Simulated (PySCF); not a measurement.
# 4-chlorobenzyl alcohol (C7H7ClO): runs on many settings, part 2 of 2

PySCF 2.14.0. Atoms count from 0. The steps go on from the part before.

**6. Indirect couplings: PBE0/cc-pVDZ**

The job: settings as JSON, then the geometry in Å.

```
{"job": {"kind": "j", "xc": "PBE0", "basis": "cc-pVDZ"}, "charge": 0, "multiplicity": 1}
O      2.743142     0.517923    -0.626268
C      2.062489    -0.180801     0.396065
C      0.564706    -0.092160     0.237023
C     -0.105580    -0.994680    -0.580538
C     -1.470360    -0.894286    -0.780604
C     -2.172838     0.124020    -0.156994
Cl    -3.879795     0.255176    -0.397520
C     -1.522894     1.037328     0.657423
C     -0.157474     0.925477     0.846935
H      2.445233     0.183406    -1.479613
H      2.376148    -1.235529     0.408372
H      2.379692     0.290453     1.328774
H      0.442110    -1.792387    -1.062957
H     -1.986121    -1.599274    -1.413203
H     -2.080952     1.826277     1.136205
H      0.354894     1.638002     1.475488
```

With the program's defaults for keys left out, this is: PBE0/cc-pVDZ indirect spin-spin coupling, non-relativistic, gas phase.

Standard output:

```text
coarse grid: 14656 points
cycle   1  E = -805.7426924700  dE =  1.632e+00  |g| = 6.533e-01  |ddm| = 7.939e+00
cycle   2  E = -805.6735371438  dE =  6.916e-02  |g| = 8.935e-01  |ddm| = 2.270e+00
cycle   3  E = -805.8297273304  dE = -1.562e-01  |g| = 8.823e-02  |ddm| = 1.295e+00
cycle   4  E = -805.8312818565  dE = -1.555e-03  |g| = 4.308e-02  |ddm| = 2.207e-01
cycle   5  E = -805.8317072261  dE = -4.254e-04  |g| = 1.823e-02  |ddm| = 8.832e-02
cycle   6  E = -805.8317908312  dE = -8.361e-05  |g| = 3.796e-03  |ddm| = 3.228e-02
cycle   7  E = -805.8317944012  dE = -3.570e-06  |g| = 9.673e-04  |ddm| = 7.316e-03
final grid: 139016 points
cycle   8  E = -805.8492682004  dE = -3.061e-05  |g| = 9.182e-03  |ddm| = 7.336e-02
cycle   9  E = -805.8492561185  dE =  1.208e-05  |g| = 1.183e-02  |ddm| = 3.634e-02
cycle  10  E = -805.8492898286  dE = -3.371e-05  |g| = 1.264e-03  |ddm| = 1.963e-02
cycle  11  E = -805.8492901733  dE = -3.447e-07  |g| = 2.711e-04  |ddm| = 2.378e-03
cycle  12  E = -805.8492901878  dE = -1.446e-08  |g| = 1.217e-04  |ddm| = 5.689e-04
cycle  13  E = -805.8492901915  dE = -3.687e-09  |g| = 3.667e-05  |ddm| = 2.313e-04
cycle  14  E = -805.8492901918  dE = -3.547e-10  |g| = 9.949e-06  |ddm| = 7.754e-05
converged SCF energy = -805.8492901918

Indirect spin-spin couplings (Hz)
  i      j    bonds     total        FC       PSO       DSO        SD
  0 O    9 H    1    -69.115   -58.047   -10.640    -0.428         -
  0 O   10 H    2     -3.521    -3.124    -0.553     0.156         -
  0 O   11 H    2    -11.673   -10.946    -0.810     0.083         -
  0 O   12 H    4      0.154     0.239    -0.094     0.010         -
  0 O   15 H    4      0.241     0.208     0.028     0.005         -
  1 C    9 H    2     -1.750    -1.868     0.614    -0.496         -
  1 C   10 H    1    147.757   146.748    -0.025     1.034         -
  1 C   11 H    1    152.177   151.260    -0.117     1.035         -
  1 C   12 H    3      3.495     3.478    -0.137     0.154         -
  1 C   15 H    3      3.471     3.456    -0.137     0.152         -
  2 C    9 H    3      1.423     1.333    -0.111     0.201         -
  2 C   10 H    2     -0.499    -0.364    -0.194     0.059         -
  2 C   11 H    2     -2.125    -1.976    -0.192     0.043         -
  2 C   12 H    2     -1.492    -0.215    -1.111    -0.166         -
  2 C   13 H    3      5.383     5.641     0.152    -0.410         -
  2 C   14 H    3      5.490     5.738     0.163    -0.410         -
  2 C   15 H    2     -1.674    -0.408    -1.100    -0.166         -
  3 C   10 H    3      3.522     3.582    -0.232     0.172         -
  3 C   11 H    3      4.387     4.548     0.215    -0.375         -
  3 C   12 H    1    148.044   147.057    -0.058     1.045         -
  3 C   13 H    2     -2.454    -1.249    -0.942    -0.264         -
  3 C   14 H    4     -1.929    -1.785     0.260    -0.404         -
  3 C   15 H    3      5.126     5.371     0.225    -0.469         -
  4 C    9 H    5      0.227     0.198     0.005     0.024         -
  4 C   10 H    4     -0.524    -0.466     0.115    -0.173         -
  4 C   11 H    4      0.455     0.556     0.188    -0.289         -
  4 C   12 H    2     -1.324    -0.082    -1.003    -0.238         -
  4 C   13 H    1    153.797   152.773    -0.033     1.056         -
  4 C   14 H    3      3.796     4.022     0.245    -0.471         -
  4 C   15 H    4     -2.118    -1.966     0.252    -0.404         -
  5 C    9 H    6     -0.162    -0.162     0.029    -0.030         -
  5 C   10 H    5      0.412     0.460     0.129    -0.178         -
  5 C   11 H    5      0.226     0.277     0.132    -0.183         -
  5 C   12 H    3      7.817     7.985     0.219    -0.387         -
  5 C   13 H    2     -4.813    -3.803    -0.885    -0.125         -
  5 C   14 H    2     -4.789    -3.783    -0.881    -0.124         -
  5 C   15 H    3      7.992     8.159     0.223    -0.390         -
  7 C   10 H    4      0.465     0.563     0.179    -0.276         -
  7 C   11 H    4     -0.314    -0.256     0.115    -0.173         -
  7 C   12 H    4     -2.100    -1.949     0.251    -0.402         -
  7 C   13 H    3      3.765     3.990     0.245    -0.471         -
  7 C   14 H    1    153.761   152.754    -0.046     1.054         -
  7 C   15 H    2     -1.049     0.186    -0.986    -0.250         -
  8 C    9 H    4     -0.239    -0.172     0.093    -0.161         -
  8 C   10 H    3      4.498     4.641     0.199    -0.342         -
  8 C   11 H    3      3.801     3.874    -0.266     0.193         -
  8 C   12 H    3      5.146     5.390     0.224    -0.469         -
  8 C   13 H    4     -1.920    -1.777     0.261    -0.405         -
  8 C   14 H    2     -2.497    -1.274    -0.957    -0.265         -
  8 C   15 H    1    150.976   150.092    -0.146     1.030         -
  9 H   10 H    3      0.017     0.236     0.811    -1.030         -
  9 H   11 H    3      9.973    11.259     3.183    -4.469         -
  9 H   12 H    5      0.686     0.085    -1.134     1.735         -
  9 H   14 H    6     -0.295    -0.030     0.583    -0.848         -
  9 H   15 H    5     -0.307     0.059     0.817    -1.183         -
 10 H   11 H    2     -9.660    -9.240     1.547    -1.966         -
 10 H   12 H    4      0.191    -0.379    -1.080     1.650         -
 10 H   15 H    4     -0.546    -0.159     0.956    -1.342         -
 11 H   12 H    4     -0.649    -0.197     1.038    -1.490         -
 11 H   15 H    4      0.321    -0.333    -1.214     1.868         -
 12 H   13 H    3      5.655     5.695     0.089    -0.129         -
 12 H   15 H    4      0.554     1.204     1.241    -1.892         -
 13 H   14 H    4      0.658     1.359     1.238    -1.939         -
 14 H   15 H    3      5.663     5.709     0.117    -0.162         -
```

Run time: 27 s. Hardware: 1 thread of Arm Neoverse V2, shared host; peak memory 0.83 GiB.

This basis has no tight s functions, so the Fermi-contact terms are rough.

A choice of the couplings up to four bonds, sorted by the number of bonds, with means over like pairs; isotopes 13C, 1H, 17O:

```csv
pair,bonds,J (Hz),Fermi contact (Hz),dihedral (°)
C4–H13,1,153.8,152.8,–
C1–H10,1,150.0,149.0,–
C3–H12,1,149.5,148.6,–
O0–H9,1,-69.1,-58.0,–
H10–H11,2,-9.7,-9.2,–
O0–H10,2,-7.6,-7.0,–
C5–H13,2,-4.8,-3.8,–
C3–H13,2,-2.5,-1.3,–
C1–H9,2,-1.8,-1.9,–
C2–H12,2,-1.6,-0.3,–
C2–H10,2,-1.3,-1.2,–
C4–H12,2,-1.2,0.1,–
C5–H12,3,7.9,8.1,180
H12–H13,3,5.7,5.7,0
C2–H13,3,5.4,5.7,-180
C3–H15,3,5.1,5.4,-179
H9–H10,3,5.0,5.7,–
C3–H10,3,4.1,4.2,–
C4–H14,3,3.8,4.0,180
C1–H12,3,3.5,3.5,3
C2–H9,3,1.4,1.3,-55
C4–H15,4,-2.1,-2.0,–
C3–H14,4,-1.9,-1.8,–
```

Means hide unlike values in this fixed geometry: O0–H10 from -11.7 to -3.5 Hz; H9–H10 from 0.0 to 10.0 Hz. They hold only if the pairs exchange fast.

The spin-dipole term was not solved, so all couplings lack that part.

The response was solved for the nuclei of H alone, so couplings that need other nuclei can be missing.

Quadrupole couplings from the field gradients of the same density:

```csv
atom,isotope,eQq/h (MHz),η
Cl6,35Cl,-65.5,0.09
O0,17O,11.5,0.88
```

Shifts (OPBE/3-21G, unscaled) and these couplings together give the proton spectrum at 300 MHz below. Couplings to quadrupolar nuclei are left out.

1H NMR δ 7.14 (d, J = 5.7 Hz, 2H), 7.04 (d, J = 5.7 Hz, 2H), 5.17 (s, 2H), -0.55 (br s, 1H). The letters are first-order; like nuclei with unlike couplings give more lines.

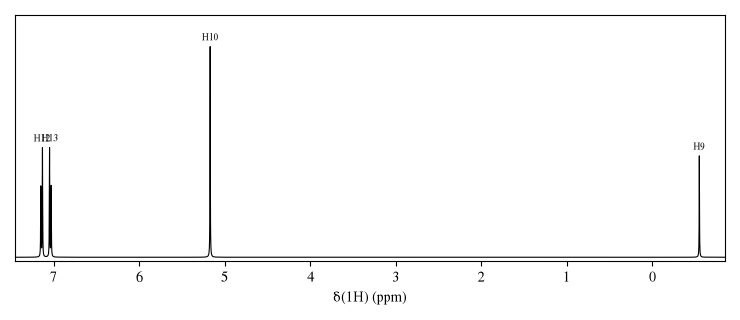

Simulated proton spectrum at 300 MHz, by exact diagonalisation of each spin system; lines 1.2 Hz wide, exchangeable protons uncoupled.

**7. What came out**

What follows sums up all 2 parts.

| quantity | value |
| --- | --- |
| 13C shifts against TMS (OPBE/3-21G, means over atoms taken as alike) | 119.4, 117.2, 110.9, 110.4, 64.8 ppm |
| 1H shifts against TMS (OPBE/3-21G, means over atoms taken as alike) | 7.14, 7.04, 5.17, -0.55 ppm |
| 17O shifts against H2O (OPBE/3-21G) | 49.1 ppm |
| shieldings of Cl (OPBE/3-21G) | Cl6 775.8 ppm |
| potential on the surface of density 0.002 e/bohr³, 1st and 99th percentile | -1.80 V and 2.27 V |
| largest coupling of the table (PBE0/cc-pVDZ) | 1J(C,H) C4–H13, 153.8 Hz (mean over like pairs) |

In words: Single values in the summary come from the first sound run of each kind (OPBE/3-21G; PBE0/cc-pVDZ), which need not be the best level. At OPBE/3-21G: The widest tensor belongs to Cl6: span 376 ppm, with a paramagnetic part of -365 ppm. NICS(1)zz of -23 ppm above the planar ring from C2 marks a diatropic (aromatic) ring current. By nearest atom (OPBE/3-21G), the HOMO sits on O0 72 %; H10 7 % and the LUMO on C2, C5 about 26 % each; C3, C7 about 9 % each. Of the pairs tabulated at PBE0/cc-pVDZ, C4–H13 (mean over like pairs) couples most strongly (153.8 Hz; Fermi contact 152.8 Hz). Couplings across rotatable bonds belong to this one conformer; where others are populated, the observed values are averages. Couplings from bases without tight functions are rough.
